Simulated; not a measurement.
## BiBr3 monolayer in a perpendicular field

What dipole does a perpendicular field induce in the BiBr3 monolayer, and does the gap follow? A positive field points along +c.

Main program and level: unnamed code; plane-wave DFT, PBE-D3(BJ), built-in PAW.

**1. Set-up**

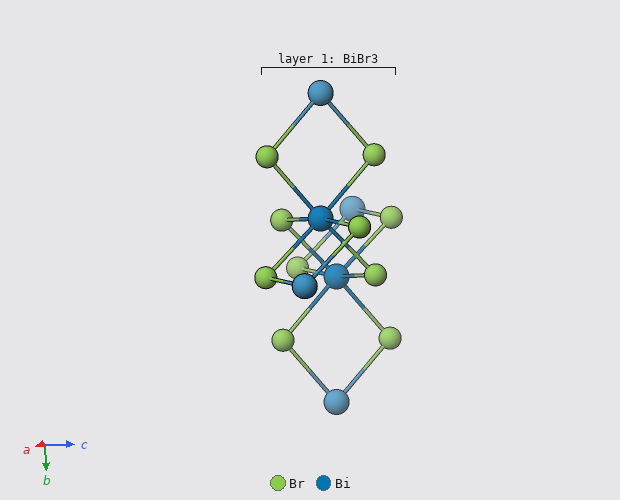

The starting structure, seen from the side, with the c axis across the page (bromine green, bismuth blue). Some periodic images of atoms are drawn too.

The cell holds 8 atoms: 6 Br and 2 Bi. Cell: a = 6.641 Å, b = 6.641 Å, c = 37.028 Å, α = 90.0°, β = 90.0°, γ = 120.0°. Vacuum lies along c.

**2. Relaxation**

The starting cell is a guess, so the in-plane lattice and the atoms are relaxed first, with the slab cut off from its images along the normal.

input.yaml

```yaml
crystal:
  lattice:
    - [6.641, 0.0, 0.0]
    - [-3.3205, 5.7512747065, 0.0]
    - [0.0, 0.0, 37.0282960015]
  atoms:
    - { symbol: Br, position: [0.64, 0.0, 0.4591083532] }
    - { symbol: Br, position: [0.0, 0.64, 0.4591083532] }
    - { symbol: Br, position: [0.36, 0.36, 0.4591083532] }
    - { symbol: Bi, position: [0.3333333333, 0.6666666667, 0.5] }
    - { symbol: Bi, position: [0.6666666667, 0.3333333333, 0.5] }
    - { symbol: Br, position: [0.36, 0.0, 0.5408916468] }
    - { symbol: Br, position: [0.0, 0.36, 0.5408916468] }
    - { symbol: Br, position: [0.64, 0.64, 0.5408916468] }
  periodic: [true, true, false]
kpoints:
  mp_grid: { grid: [6, 6, 1] }
hamiltonian:
  xc: pbe
  dispersion: d3bj
scf:
  occupations: { method: fermi_dirac, width: 0.05 }
  convergence: { dr2_threshold: 1.0e-09 }
relax:
  f_tol: 0.004
  max_steps: 90
  cell: {}
output:
  write_potential: true
  write_density: true
  volumetric_format: npy
```

On the command line:

```sh
dft run input.yaml --threads 4 --pin off --max-ram 6144MiB --backend cpu --events-out ev --progress --plain --runs-dir out
```

Numbers of over 12 decimals in the logs are rounded to 6 here.

Output:

```text
Warning: relax.cell: scf.convergence.dr2_threshold = 1e-9 eV is looser than the 4.7131878842e-10 eV advised for a relaxation that steers and ends on the stress (1e-10 eV for each atom of the cell: 8, times the square of relax.cell.stress_2d_tol = 0.05 N/m over 13.0 Å (the atoms' height at the walk's start and 5 Å past either face), 3.838e-2 GPa, over a crystal's default 0.05). What an SCF threshold leaves in a stress goes as its square root, and in the free energy as the threshold itself, and one threshold admits the most on a small cell: [figures from the program's tests cut] Set scf.convergence.dr2_threshold to 4.7131878842e-10 eV or tighter. [rest of the remark cut]
Engine: dft, aarch64-unknown-linux-gnu
Pseudopotentials: kind: paw
Pseudopotential: Br, paw, valence charge 7, recommended cutoff 420 eV (normal), Br.paw
Pseudopotential: Bi, paw, valence charge 15, recommended cutoff 420 eV (normal), Bi.paw
Functional definition: PBE
  parameter kappa = 0.804
  parameter beta = 0.066725
  exchange = pbe_x(kappa = kappa, mu = beta*pi^2/3)
  correlation = pbe_c(beta = beta)
Crystal: 8 atoms, lattice volume = 1414.267 Å³
Basis set: ecut = 420 eV, 27591 PW (Γ), exchange–correlation on 90×90×500 points (8 copies of the dense FFT grid, shifted against one another)
Bands: 44, of which v1, the nominal top of the filled ones, is band 36 counted from 1 (35 counted from 0)
Symmetry: 12 space group operations
Space group: P-31m (ITA 162), of the structure as read, at distance tolerance 1.1e-4 Å
k-points: 7 of 36
Non-local potential: Br, projectors of the file, l = 0: 2, l = 1: 2, l = 2: 2
Non-local potential: Bi, projectors of the file, l = 0: 2, l = 1: 2, l = 2: 2, l = 3: 2
PAW form: soft (Blöchl's): semilocal exchange-correlation on the pseudo side does not see the compensation charge
PAW one-centre angular grid: Br, 110 points (default); XC on 64 Gauss nodes
PAW one-centre angular grid: Bi, 590 points (default); XC on 64 Gauss nodes
Initial density: superposition of atomic densities (neutral atoms: chi_scale 0, normalization atom), corrected by the library's trained network
Initial wavefunctions: pseudopotential atomic-orbital guess
Functional: x = pbe(κ = 0.804, μ = 0.219515), c = pbe(β = 0.066725)
SCF iter   1: F=—  HF=-41496.048492 eV  |F-HF|=—  |Δ(HF+E_count)|=         —  Δρ=6.66e-4  dr2=1.12e-2  ethr=1.77e-3  ⟨swp⟩=19.4  Hψ=2332  notcnv=0
preconditioner: auto → Resta (q_TF=auto, 1.661 Å⁻¹)  ε∞=1.4  [insulator: Δε(μ)=3.063 eV  Ē_g=10.717 eV  σ=0.050 eV  W_gap=1.00  n_scr=108 (ndim 8)  ℏωp=7.1 eV  f_vac=0.806  D(μ)=0.00/eV (n_scr^D=0)  ε∞_Penn≈1.4  vacuum switching on, ρ_ref=8.3e-3 e/Å³]
SCF iter   2: F=—  HF=-41496.052228 eV  |F-HF|=—  |Δ(HF+E_count)|=   3.74e-3  Δρ=2.97e-4  dr2=1.15e-3  ethr=1.55e-5  ⟨swp⟩=3.7  Hψ=900  notcnv=0  defer=17
SCF iter   3: F=—  HF=-41496.052558 eV  |F-HF|=—  |Δ(HF+E_count)|=   3.31e-4  Δρ=1.33e-4  dr2=2.60e-4  ethr=1.59e-6  ⟨swp⟩=3.3  Hψ=642  notcnv=0  defer=17
SCF iter   4: F=—  HF=-41496.052791 eV  |F-HF|=—  |Δ(HF+E_count)|=   2.33e-4  Δρ=2.74e-5  dr2=1.44e-5  ethr=3.62e-7  ⟨swp⟩=2.4  Hψ=445  notcnv=0  defer=17
SCF iter   5: F=—  HF=-41496.052851 eV  |F-HF|=—  |Δ(HF+E_count)|=   6.04e-5  Δρ=8.98e-6  dr2=7.50e-7  ethr=2.01e-8  ⟨swp⟩=3.6  Hψ=648  notcnv=0  defer=17
SCF iter   6: F=—  HF=-41496.052589 eV  |F-HF|=—  |Δ(HF+E_count)|=   2.62e-4  Δρ=1.53e-6  dr2=3.49e-8  ethr=1.04e-9  ⟨swp⟩=2.7  Hψ=590  notcnv=0  defer=17
SCF iter   7: F=—  HF=-41496.052589 eV  |F-HF|=—  |Δ(HF+E_count)|=   6.56e-8  Δρ=4.00e-7  dr2=2.93e-9  ethr=4.85e-11  ⟨swp⟩=2.7  Hψ=609  notcnv=0  defer=17
SCF iter   8: F=-41496.052589 eV  HF=-41496.052589 eV  |F-HF|=1.88e-9  |Δ(HF+E_count)|=   1.30e-8  Δρ=8.26e-8  dr2=9.97e-11  ethr=1.39e-12  ⟨swp⟩=12.3  Hψ=2642  notcnv=0
SCF 1 converged in 8 iterations: F = -41496.052589 eV  dr2 = 9.97e-11
  greatest PAW one-centre occupation: 0.991 electrons in one spin orbital (limit 2), on the Bi atom at site 4 (counted from 0), in its partial waves of l = 2
relax step   1: F+E_penalty+E_count = -41496.05258937 eV  Δ(F+E_penalty+E_count) = +0.000e0 eV  max|allowed force component| = 2.941e0 eV/Å  Δτ_max = 0.0000 Å  P = +11.487 N/m  Ω = 1414.267 Å³  fix = [c, alpha, beta]  reactions: c +0.000 N/m  (8 SCF iters, accepted)
Crystal: 8 atoms, lattice volume = 1448.447 Å³
Basis set: ecut = 420 eV, 28383 PW (Γ), exchange–correlation on 90×90×500 points (8 copies of the dense FFT grid, shifted against one another)
Initial density: handed on by an earlier stage of this run
Initial wavefunctions: those handed on with the density
iter 1 solved again at ethr=4.60e-4 eV; its pass at ethr=3.10e-3 eV (dr2=3.31e-1 eV) is discarded
SCF iter   1: F=—  HF=-41499.149733 eV  |F-HF|=—  |Δ(HF+E_count)|=         —  Δρ=2.68e-3  dr2=3.29e-1  ethr=4.60e-4  ⟨swp⟩=2.7  Hψ=1979  notcnv=0  defer=1
preconditioner: auto → Resta (q_TF=auto, 1.654 Å⁻¹)  ε∞=1.5  [insulator: Δε(μ)=3.281 eV  Ē_g=10.013 eV  σ=0.050 eV  W_gap=1.00  n_scr=108 (ndim 8)  ℏωp=7.0 eV  f_vac=0.798  D(μ)=0.00/eV (n_scr^D=0)  ε∞_Penn≈1.5  vacuum switching on, ρ_ref=7.3e-3 e/Å³]
SCF iter   2: F=—  HF=-41499.071968 eV  |F-HF|=—  |Δ(HF+E_count)|=   7.78e-2  Δρ=1.23e-3  dr2=5.01e-2  ethr=4.57e-4  ⟨swp⟩=4.1  Hψ=612  notcnv=0  defer=2
SCF iter   3: F=—  HF=-41499.061780 eV  |F-HF|=—  |Δ(HF+E_count)|=   1.02e-2  Δρ=6.37e-4  dr2=4.82e-3  ethr=6.96e-5  ⟨swp⟩=2.9  Hψ=582  notcnv=0  defer=4
SCF iter   4: F=—  HF=-41499.061688 eV  |F-HF|=—  |Δ(HF+E_count)|=   9.11e-5  Δρ=1.41e-4  dr2=2.48e-4  ethr=6.70e-6  ⟨swp⟩=2.9  Hψ=608  notcnv=0  defer=4
SCF iter   5: F=—  HF=-41499.061712 eV  |F-HF|=—  |Δ(HF+E_count)|=   2.38e-5  Δρ=3.86e-5  dr2=1.57e-5  ethr=3.45e-7  ⟨swp⟩=3.0  Hψ=623  notcnv=0  defer=4
SCF iter   6: F=—  HF=-41499.061729 eV  |F-HF|=—  |Δ(HF+E_count)|=   1.69e-5  Δρ=8.48e-6  dr2=1.07e-6  ethr=2.18e-8  ⟨swp⟩=2.6  Hψ=539  notcnv=0  defer=4
SCF iter   7: F=—  HF=-41499.061468 eV  |F-HF|=—  |Δ(HF+E_count)|=   2.61e-4  Δρ=1.95e-6  dr2=4.15e-8  ethr=1.48e-9  ⟨swp⟩=3.0  Hψ=624  notcnv=0  defer=4
SCF iter   8: F=—  HF=-41499.061468 eV  |F-HF|=—  |Δ(HF+E_count)|=   4.73e-8  Δρ=4.60e-7  dr2=2.93e-9  ethr=5.77e-11  ⟨swp⟩=2.6  Hψ=613  notcnv=0  defer=4
SCF iter   9: F=-41499.061468 eV  HF=-41499.061468 eV  |F-HF|=1.46e-11  |Δ(HF+E_count)|=   2.96e-9  Δρ=1.04e-7  dr2=1.41e-10  ethr=1.39e-12  ⟨swp⟩=11.3  Hψ=2493  notcnv=0
SCF 2 converged in 9 iterations: F = -41499.061468 eV  dr2 = 1.41e-10
[...]
relax step   3: F+E_penalty+E_count = -41499.57687820 eV  Δ(F+E_penalty+E_count) = -5.154e-1 eV  max|allowed force component| = 2.324e-1 eV/Å  Δτ_max = 0.1022 Å  P = +1.469 N/m  Ω = 1518.164 Å³  energy of the carried Pulay correction = -2.875e-3 eV  fix = [c, alpha, beta]  reactions: c +0.000 N/m  (8 SCF iters, accepted)
[...]
relax step   4: F+E_penalty+E_count = -41499.67954998 eV  Δ(F+E_penalty+E_count) = -1.027e-1 eV  max|allowed force component| = 8.185e-3 eV/Å  Δτ_max = 0.0704 Å  P = +0.375 N/m  Ω = 1587.529 Å³  energy of the carried Pulay correction = -4.684e-3 eV  fix = [c, alpha, beta]  reactions: c +0.000 N/m  (8 SCF iters, accepted)
[...]
relax step   5: F+E_penalty+E_count = -41499.69273173 eV  Δ(F+E_penalty+E_count) = -1.318e-2 eV  max|allowed force component| = 3.261e-2 eV/Å  Δτ_max = 0.0174 Å  P = +0.028 N/m  Ω = 1623.851 Å³  energy of the carried Pulay correction = -5.599e-3 eV  fix = [c, alpha, beta]  reactions: c +0.000 N/m  (7 SCF iters, accepted)
[...]
relax step   6: F+E_penalty+E_count = -41499.69521991 eV  Δ(F+E_penalty+E_count) = -2.488e-3 eV  max|allowed force component| = 1.123e-2 eV/Å  Δτ_max = 0.0215 Å  P = +0.051 N/m  Ω = 1641.601 Å³  energy of the carried Pulay correction = -6.038e-3 eV  fix = [c, alpha, beta]  reactions: c +0.000 N/m  (7 SCF iters, accepted)
[...]
relax step   7: F+E_penalty+E_count = -41499.69529698 eV  Δ(F+E_penalty+E_count) = -7.707e-5 eV  max|allowed force component| = 6.449e-4 eV/Å  Δτ_max = 0.0026 Å  P = +0.004 N/m  Ω = 1644.693 Å³  energy of the carried Pulay correction = -6.114e-3 eV  fix = [c, alpha, beta]  reactions: c +0.000 N/m  (6 SCF iters, accepted)
Basis set: ecut = 420 eV, 32061 PW (Γ), exchange–correlation on 96×96×500 points (8 copies of the dense FFT grid, shifted against one another)
Initial wavefunctions: pseudopotential atomic-orbital guess (no wavefunctions were taken with the density)
iter 1 solved again at ethr=1.18e-6 eV; its pass at ethr=3.10e-3 eV (dr2=8.51e-4 eV) is discarded
SCF iter   1: F=—  HF=-41499.673509 eV  |F-HF|=—  |Δ(HF+E_count)|=         —  Δρ=2.51e-4  dr2=2.92e-5  ethr=1.18e-6  ⟨swp⟩=4.4  Hψ=3143  notcnv=0
preconditioner: auto → Resta (q_TF=auto, 1.620 Å⁻¹)  ε∞=1.5  [insulator: Δε(μ)=2.979 eV  Ē_g=9.382 eV  σ=0.050 eV  W_gap=1.00  n_scr=108 (ndim 8)  ℏωp=6.6 eV  f_vac=0.800  D(μ)=0.00/eV (n_scr^D=0)  ε∞_Penn≈1.5  vacuum switching on, ρ_ref=6.4e-3 e/Å³]
SCF iter   2: F=—  HF=-41499.691619 eV  |F-HF|=—  |Δ(HF+E_count)|=   1.81e-2  Δρ=1.25e-4  dr2=8.82e-6  ethr=4.06e-8  ⟨swp⟩=3.3  Hψ=722  notcnv=0
SCF iter   3: F=—  HF=-41499.698562 eV  |F-HF|=—  |Δ(HF+E_count)|=   6.94e-3  Δρ=3.39e-5  dr2=3.23e-6  ethr=1.23e-8  ⟨swp⟩=2.3  Hψ=540  notcnv=0
SCF iter   4: F=—  HF=-41499.699373 eV  |F-HF|=—  |Δ(HF+E_count)|=   8.11e-4  Δρ=4.00e-6  dr2=3.82e-8  ethr=4.49e-9  ⟨swp⟩=2.1  Hψ=496  notcnv=0
SCF iter   5: F=—  HF=-41499.699398 eV  |F-HF|=—  |Δ(HF+E_count)|=   2.55e-5  Δρ=4.98e-7  dr2=2.55e-9  ethr=5.30e-11  ⟨swp⟩=2.9  Hψ=660  notcnv=0
SCF iter   6: F=-41499.699399 eV  HF=-41499.699399 eV  |F-HF|=2.10e-9  |Δ(HF+E_count)|=   4.23e-7  Δρ=1.23e-7  dr2=4.39e-10  ethr=1.39e-12  ⟨swp⟩=21.7  Hψ=2733  notcnv=0
SCF 8 converged in 6 iterations: F = -41499.699399 eV  dr2 = 4.39e-10
relax step   8: F+E_penalty+E_count = -41499.69939860 eV  Δ(F+E_penalty+E_count) = -4.102e-3 eV  max|allowed force component| = 1.038e-3 eV/Å  Δτ_max = 0.0000 Å  P = +0.008 N/m  Ω = 1644.693 Å³  fix = [c, alpha, beta]  reactions: c +0.000 N/m  stress off target by 8.21e-3 N/m on what of the cell is left free  SCF on the basis re-selected at this cell (its energy is not comparable with the rows above)  (6 SCF iters)
basis re-selected at this cell: Δ(F+E_penalty+E_count) = -4.102e-3 eV, ΔP = +0.004 N/m vs the last step (what re-selecting the basis moved, of the pressure what is left beyond the Pulay correction that the steps carried, after the strain that the cell walked since its last selection, with what the two solves' SCF thresholds leave and, on support functions, any second-order correction that the steps lacked; it is no measure of the basis error at this ecutwfc). The dense FFT grid was sized anew with the basis: this SCF ran on 48×48×250 points, the steps before it on 45×45×250, so part of this shift can come from that change (see relax.cell in the input reference). [rest of the remark cut]
WARN: The output density's exchange-correlation potential varies sharply where the density is thin. Do not read a vacuum level from v_tot or v_xc, or from such a field of the output density. On a cell that repeats whose density bears no net charge and no dipole along the vacuum's axis use v_es (v_loc + v_h of the components); under efield.dipole_correction with no amplitude use v_es + v_field, which holds any externa [...]
SCF converged after 6 iterations
Free energy (F): -41499.699399 eV
Harris-Foulkes:  -41499.699399 eV  (|F-HF|=2.10e-9)
Internal energy: -41499.699399 eV  (E = F + TS)
E sigma→0 (E₀):  -41499.699399 eV
Fermi energy:    -5.604999 eV
--- Per-component energies (eV) ---
  E_band       = -1202.437640
  E_kinetic    = 1396.115676
  E_local      = -86150.510865  (includes V_loc(G=0)·N_el)
  E_nonlocal   = 1547.410898
  E_hartree    = 41776.061325
  E_xc         = -1887.249194
  E_vxc        = -906.089741  (∫ρ·V_xc dr)
  E_paw        = -34805.371062  (= ΣΔE_a)
  E_vpaw       = -641.485138  (= ΣTr[D̂ρ^β])
  E_aug_tail   = -0.000880  (compensation charges beyond the density's cutoff)
  E_ewald      = 36625.261468
  E_disp       = -1.416764  (pairwise vdW)
  E_smearing   = -0.000000  (= −TS)
  E_closure    = -0.000000  (closes the sum)
  Σ components = -41499.699399   (vs F -41499.699399, Δ=0.00e0)
--- Forces (eV/Å), atoms counted from 1 ---
  atom   1  Br    -0.00051209    -0.00000000     0.00103817
  atom   2  Br     0.00025604    -0.00044348     0.00103817
  atom   3  Br     0.00025604     0.00044348     0.00103817
  atom   4  Bi     0.00000000    -0.00000000     0.00000000
  atom   5  Bi     0.00000000     0.00000000    -0.00000000
  atom   6  Br     0.00051209     0.00000000    -0.00103817
  atom   7  Br    -0.00025604     0.00044348    -0.00103817
  atom   8  Br    -0.00025604    -0.00044348    -0.00103817
  max |Σ_I F_I| component: 5.64e-18 eV/Å
--- 2D stress c σ (N/m, compression-positive) ---
        0.008206      -0.000000       0.000000
        0.000000       0.008206       0.000000
        0.000000       0.000000       0.000000
  P = ½ c Tr σ = 0.0082 N/m
--- Band table (eV; the first three rows and the last of 7) ---
  k-point 0: bands = [... 32 lower, -7.5387, -7.5387, -7.3623, -7.3176, -4.1883, -3.4633, -3.4633, -3.0393, ... 4 higher]
  k-point 1: bands = [... 32 lower, -7.5885, -7.5687, -7.2690, -7.2095, -4.0102, -3.4946, -3.4387, -3.0877, ... 4 higher]
  k-point 2: bands = [... 32 lower, -7.6624, -7.6105, -7.2726, -7.1670, -3.7993, -3.4527, -3.4423, -3.0828, ... 4 higher]
  k-point 6: bands = [... 32 lower, -7.5414, -7.5414, -7.3417, -7.3417, -3.7634, -3.7634, -3.4112, -3.0648, ... 4 higher]
--- Relaxed structure (7 steps of the walk, 7 accepted, 1 SCFs on fresh bases) ---
  F+E_penalty+E_count = -41499.69939860 eV   max|allowed force component| = 1.038e-3 eV/Å   (the final SCF, on the basis selected at the relaxed cell)
  cell:  # Å, volume = 1644.6930 Å³
    - [7.161603, 0, 0]
    - [-3.580801, 6.202130, 0]
    - [0, 0, 37.0282960015]
  atoms:
    - { symbol: Br, position: [0.656892, -1.0556846048476421e-18, 0.454702] }
    - { symbol: Br, position: [1.1102230246251565e-16, 0.656892, 0.454702] }
    - { symbol: Br, position: [0.343108, 0.343108, 0.454702] }
    - { symbol: Bi, position: [0.333333, 0.666667, 0.5] }
    - { symbol: Bi, position: [0.666667, 0.333333, 0.5] }
    - { symbol: Br, position: [0.343108, -1.0556846048476429e-18, 0.545298] }
    - { symbol: Br, position: [2.7755575615628914e-17, 0.343108, 0.545298] }
    - { symbol: Br, position: [0.656892, 0.656892, 0.545298] }
```

Wall time 53 s (4 threads of Arm Neoverse V2, shared host); peak memory 2.3 GiB; 3.5 min of CPU time.

The steps of the relaxation:

```csv
step,energy less that of the first step (eV),largest force component (eV/Å),volume (Å³)
1,0.0000,2.9409,1414.27
2,-3.0089,0.8332,1448.45
3,-3.5243,0.2324,1518.16
4,-3.6270,0.0082,1587.53
5,-3.6401,0.0326,1623.85
6,-3.6426,0.0112,1641.60
7,-3.6427,0.0006,1644.69
8*,-3.6468,0.0010,1644.69
```

Relaxation steps marked * repeat the geometry before them on a plane-wave basis chosen anew for their cell, so energy and pressure can jump there.

Forces are held to the 12 operations that the run works with; a distortion that breaks them can't arise in this run.

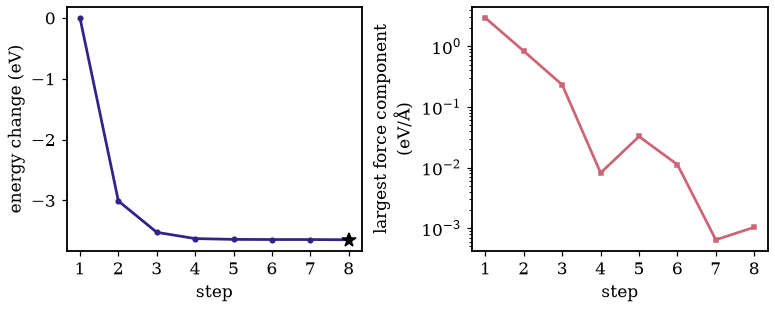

Energy and largest force along the relaxation. Stars mark steps on a basis chosen anew.

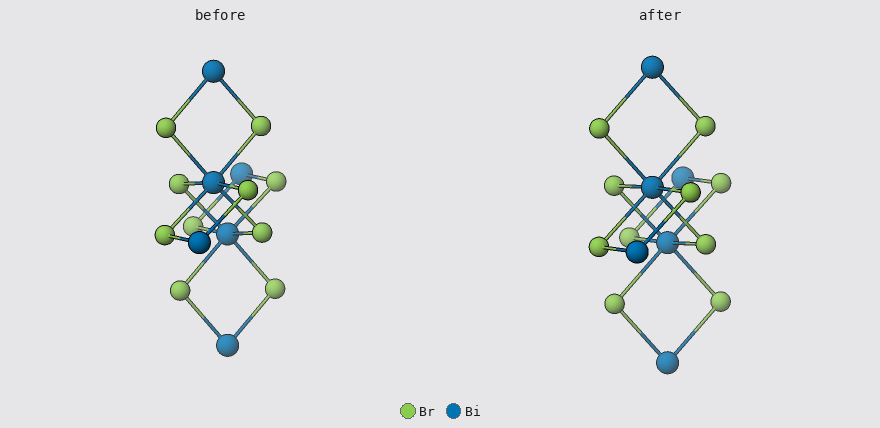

Before and after, at one scale.

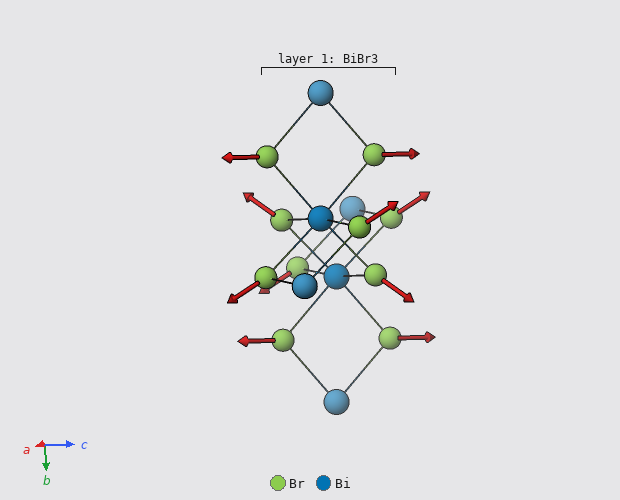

Displacements in the relaxation, exaggerated, measured against the changing cell; the longest in the cell stands for 0.20 Å. Some periodic images of atoms are drawn too.

| cell as run | before | after | change |
| --- | --- | --- | --- |
| a (Å) | 6.641 | 7.162 | +7.8 % |
| b (Å) | 6.641 | 7.162 | +7.8 % |

The atoms that moved most (Å, along periodic axes as changes of fractional coordinates times the final cell, across vacuum about the mean position):

| atom | dx | dy | dz | length |
| --- | --- | --- | --- | --- |
| Br8 | 0.060 | 0.105 | 0.163 | 0.203 |
| Br7 | 0.060 | -0.105 | 0.163 | 0.203 |
| Br6 | -0.121 | 0.000 | 0.163 | 0.203 |
| Br2 | -0.060 | 0.105 | -0.163 | 0.203 |
| Br3 | -0.060 | -0.105 | -0.163 | 0.203 |
| Br1 | 0.121 | 0.000 | -0.163 | 0.203 |

This step gave:

```
gap on the k-mesh : 2.979 eV
```

The lattice constant a goes from 6.641 to 7.162 Å.

[end of part 1 of 2]

[Logs are printed without paths, hosts, clocks, repeated set-up lines and the standing remarks that a program may print on its own settings, such as how far it seeks lower states.]

[Hosts, paths, dates, database ids (printed as entryN), source tags and the programs' standing remarks are cut or masked in the printed files.]

[Maps of the electrostatic potential energy from the program leave out the sawtooth potential of an applied field or a dipole correction, so their vacuum need not be flat; planar profiles and work functions include it.]
